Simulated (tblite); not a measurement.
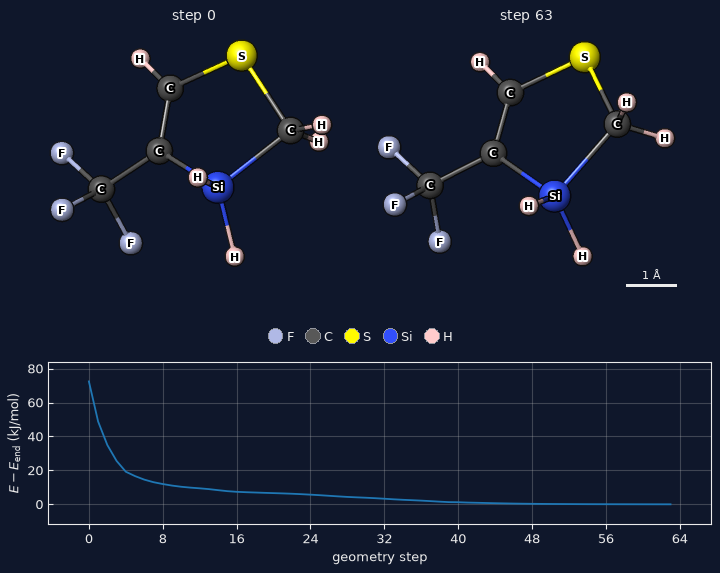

First and last geometry of a relaxation of C$_{4}$H$_{5}$F$_{3}$SSi, with the history of the run. Style: ball-and-stick. Shown from a free direction.

All numbers below come from tblite, GFN2-xTB geometry optimisation, gas phase. 

Question: Read the history and describe the run.

Answer: It converged. The atom that moves furthest after the best rigid fit is an H atom (0.73 Å). Largest moves by element: H 0.73 Å, S 0.60 Å, F 0.47 Å, C 0.26 Å, Si 0.22 Å. Some distances before and after: C–S 1.786 → 1.719 Å, C–Si 1.823 → 1.875 Å, C–Si 1.871 → 1.921 Å, C–F 1.400 → 1.352 Å. Bond angles that change, for instance: S–C–Si 96.4° → 109.7°, C–C–S 112.6° → 120.7°, F–C–C 104.1° → 112.1°. Among other motions, torsion angles change about C–Si by about 35°, C–S by about 35°, C–Si by about 25°. Over 63 geometry steps the energy falls by 72.4 kJ/mol.

Cost: the GFN2-xTB geometry optimisation behind this (14 atoms in its input) took 0.79 s of wall time on one thread of Arm Neoverse N1, with a peak memory of 0.18 GiB. The host was shared with other jobs.
